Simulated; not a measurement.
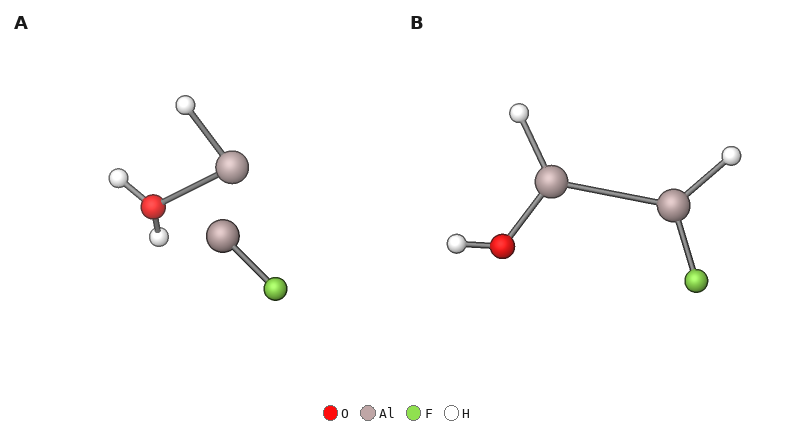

2 stationary structures of one formula. Geometries: PBE0-D4/def2-TZVP. Electronic energies: RHF-CCSD(T) (frozen core)/def2-TZVPP, without zero-point energy. No frequency run is at hand to confirm each as a minimum. Each is one conformer, not always the lowest.

Question: Which structure is the most stable?

Answer: B is lowest (Cs); A lies 209.9 kJ/mol above it (C1).

Give E(B) − E(A) in kJ/mol at these levels too: RHF-CCSD(T) (frozen core)/def2-TZVPP; B3LYP-D4/def2-TZVPP; PBE0-D4/def2-TZVP; PBE0-D4/def2-TZVPP; PBE-D4/def2-TZVPP; r2SCAN-D4/def2-TZVPP; ωB97M-V/def2-TZVPP.

| level | E(B) − E(A) (kJ/mol) |
| --- | --- |
| RHF-CCSD(T) (frozen core)/def2-TZVPP | −209.9 |
| B3LYP-D4/def2-TZVPP | −203.5 |
| PBE0-D4/def2-TZVP | −201.7 |
| PBE0-D4/def2-TZVPP | −199.0 |
| PBE-D4/def2-TZVPP | −180.9 |
| r2SCAN-D4/def2-TZVPP | −213.1 |
| ωB97M-V/def2-TZVPP | −201.3 |

Run times: 14 timed runs behind this (inputs of 7 atoms) took 4.7 s to 2.1 min of wall time each (median 10 s), on 2 threads of AMD EPYC 7571. The hosts were shared, and the program was a development build.
